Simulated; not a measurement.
Single-point calculation, with input and output: Al

- system: Al (P6₃/mmc, 2 atoms in the cell)
- method: DFT PBE, scalar-relativistic, plane waves, PAW, no spin polarisation

The structure was built on a prototype by a generator; it need not be a known phase. Figures and captions count atoms from 1; the log counts them from 0 in places.

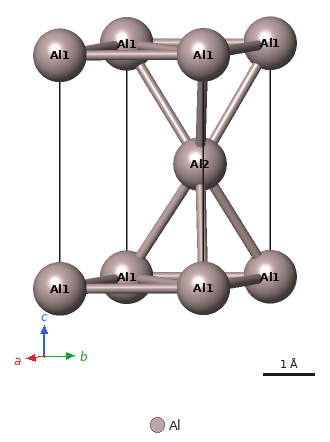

**Figure 1.** The structure as given in the input (ball-and-stick view of the cell of the calculation, seen at an oblique angle; atoms are numbered from 1 in the order of the input). Near neighbours in the crystal (not all of them lie inside the picture): Al has 12 Al at 2.86 Å.

The input
```yaml
crystal:
  lattice:
    - [2.863507, 0.0, 0.0]
    - [-1.431753, 2.47987, 0.0]
    - [0.0, 0.0, 4.676087]
  atoms:
    - { symbol: Al, position: [0.0, 0.0, 0.0] }
    - { symbol: Al, position: [0.33333333, 0.66666667, 0.5] }
basis:
  ecutwfc: 420
kpoints:
  mp_grid: { grid: [6, 6, 4] }
hamiltonian:
  xc: pbe
scf:
  occupations: { method: gaussian, width: 0.1 }
output:
  forces: true
  stress: true
  eigenvalues: true
```

Run as:
```bash
dft run input.yaml --threads 1 --pin off --max-ram 2560MiB --backend cpu --events-out ev --progress --plain --runs-dir out
```

What the program printed
```
Engine: dft, x86_64-unknown-linux-gnu
Pseudopotentials: kind: paw
Pseudopotential: Al, paw, valence charge 3, recommended cutoff 420 eV (normal), Al.paw
Functional definition: PBE
  parameter kappa = 0.804
  parameter beta = 0.06672455060314922
  exchange = pbe_x(kappa = kappa, mu = beta*pi^2/3)
  correlation = pbe_c(beta = beta)
Crystal: 2 atoms, lattice volume = 33.205 Å³
Basis set: ecut = 420 eV, 663 PW (Γ), exchange–correlation on 40×40×64 points (8 copies of the dense FFT grid, shifted against one another)
Bands: 7, of which v1, the nominal top of the filled ones, is band 3 counted from 1 (2 counted from 0)
Symmetry: 24 space group operations
Space group: P63/mmc (ITA 194), of the structure as read, at distance tolerance 3.2e-5 Å
k-points: 21 of 144
Non-local potential: Al, projectors of the file, l = 0: 2, l = 1: 2, l = 2: 1
PAW form: soft (Blöchl's): semilocal exchange-correlation on the pseudo side does not see the compensation charge
PAW one-centre angular grid: Al, 110 points (default); XC on 64 Gauss nodes
Initial density: superposition of atomic densities (neutral atoms: chi_scale 0, normalization atom), corrected by the library's trained network
Initial wavefunctions: pseudopotential atomic-orbital guess
Functional: x = pbe(κ = 0.804, μ = 0.2195149727645171), c = pbe(β = 0.06672455060314922)
SCF iter   1: F=—  HF=-1074.969073 eV  |F-HF|=—  |Δ(HF+E_count)|=         —  Δρ=3.78e-3  dr2=5.98e-3  ethr=1.77e-3  ⟨swp⟩=5.4  Hψ=1278  notcnv=0
preconditioner: auto → none  [insulator: Δε(μ)=0.306 eV  Ē_g=8.973 eV  σ=0.100 eV  W_gap=0.91  n_scr=2 (ndim 8)  ℏωp=15.8 eV  f_vac=0.000  D(μ)=0.39/eV (n_scr^D=2)  ε∞_Penn≈4.1]
SCF iter   2: F=—  HF=-1074.967517 eV  |F-HF|=—  |Δ(HF+E_count)|=   1.56e-3  Δρ=1.52e-3  dr2=9.51e-4  ethr=9.96e-5  ⟨swp⟩=1.0  Hψ=315  notcnv=0
SCF iter   3: F=—  HF=-1074.967231 eV  |F-HF|=—  |Δ(HF+E_count)|=   2.87e-4  Δρ=4.63e-5  dr2=2.58e-7  ethr=1.58e-5  ⟨swp⟩=1.4  Hψ=167  notcnv=0
SCF iter   4: F=—  HF=-1074.967249 eV  |F-HF|=—  |Δ(HF+E_count)|=   1.84e-5  Δρ=1.12e-5  dr2=2.67e-8  ethr=4.30e-9  ⟨swp⟩=2.0  Hψ=204  notcnv=0
iter 5 did not close the SCF: its close was put off for the readings that it lacked (scf_convergence_deferred on its scf_iter line)
SCF iter   5: F=-1074.967249 eV  HF=-1074.967249 eV  |F-HF|=2.32e-10  |Δ(HF+E_count)|=   9.49e-9  Δρ=1.26e-6  dr2=6.42e-10  ethr=4.44e-10  ⟨swp⟩=2.0  Hψ=203  notcnv=0
SCF iter   6: F=-1074.967249 eV  HF=-1074.967249 eV  |F-HF|=1.59e-12  |Δ(HF+E_count)|=  2.02e-10  Δρ=1.25e-7  dr2=5.99e-12  ethr=1.07e-11  ⟨swp⟩=2.1  Hψ=498  notcnv=0
SCF 1 converged in 6 iterations: F = -1074.967249 eV  dr2 = 5.99e-12
  greatest PAW one-centre occupation: 0.455 electrons in one spin orbital (limit 2), on the Al atom at site 1 (counted from 0), in its partial waves of l = 0
SCF converged after 6 iterations
Free energy (F): -1074.967249 eV
Harris-Foulkes:  -1074.967249 eV  (|F-HF|=1.59e-12)
Internal energy: -1074.964980 eV  (E = F + TS)
E sigma→0 (E₀):  -1074.966115 eV
Entropy (-TS):   -0.002269 eV (-1.134 meV/atom)
Fermi energy:    7.817319 eV
--- Per-component energies (eV) ---
  E_band       = 20.874374
  E_kinetic    = 45.229882
  E_local      = 19.587081  (includes V_loc(G=0)·N_el)
  E_nonlocal   = 20.776933
  E_hartree    = 0.188418
  E_xc         = -79.388790
  E_vxc        = -57.800129  (∫ρ·V_xc dr)
  E_paw        = -934.638226  (= ΣΔE_a)
  E_vpaw       = -7.296224  (= ΣTr[D̂ρ^β])
  E_aug_tail   = -0.000004  (compensation charges beyond the density's cutoff)
  E_ewald      = -146.720274
  E_smearing   = -0.002269  (= −TS)
  E_closure    = -0.000000  (closes the sum)
  Σ components = -1074.967249   (vs F -1074.967249, Δ=0.00e0)
--- Forces (eV/Å), atoms counted from 1 ---
  atom   1  Al     0.00000000    -0.00000000     0.00000000
  atom   2  Al     0.00000000     0.00000000     0.00000000
  max |Σ_I F_I| component: 3.47e-18 eV/Å
--- Stress (GPa, compression-positive) ---
       -0.381230      -0.000000      -0.000000
        0.000000      -0.381230       0.000000
       -0.000000       0.000000       1.169820
  P = ⅓ Tr σ = 0.1358 GPa (1.358 kbar)
--- Band table (eV; the first three rows and the last of 21) ---
  k-point 0: bands = ["-3.2085", "3.3313", "3.4894", "18.3792", "18.3792", "18.7656", "18.7657"]
  k-point 1: bands = ["-2.7861", "0.5491", "7.0146", "16.1104", "18.7053", "18.7053", "19.1208"]
  k-point 2: bands = ["-1.5265", "-1.5265", "11.3006", "11.3006", "19.5901", "19.5901", "19.5901"]
  k-point 20: bands = ["5.5538", "5.5538", "6.3361", "6.3361", "6.8499", "6.8499", "17.9000"]
```

Results in brief

```csv
quantity,value
outcome,converged
space group (tolerance 0.01 Å),P6₃/mmc (194)
electrons treated,6
free energy,−1074.9672 eV
Fermi energy,7.817 eV
gap on the k-point mesh,none (metallic)
pressure,0.14 GPa
largest force (length of the vector),under 0.001 eV/Å
hardware,"1 thread of Intel Xeon @ 2.50GHz (Skylake/Cascade Lake), 189 GiB of memory available, shared host"
wall time,3.3 s
peak memory,0.26 GiB
```
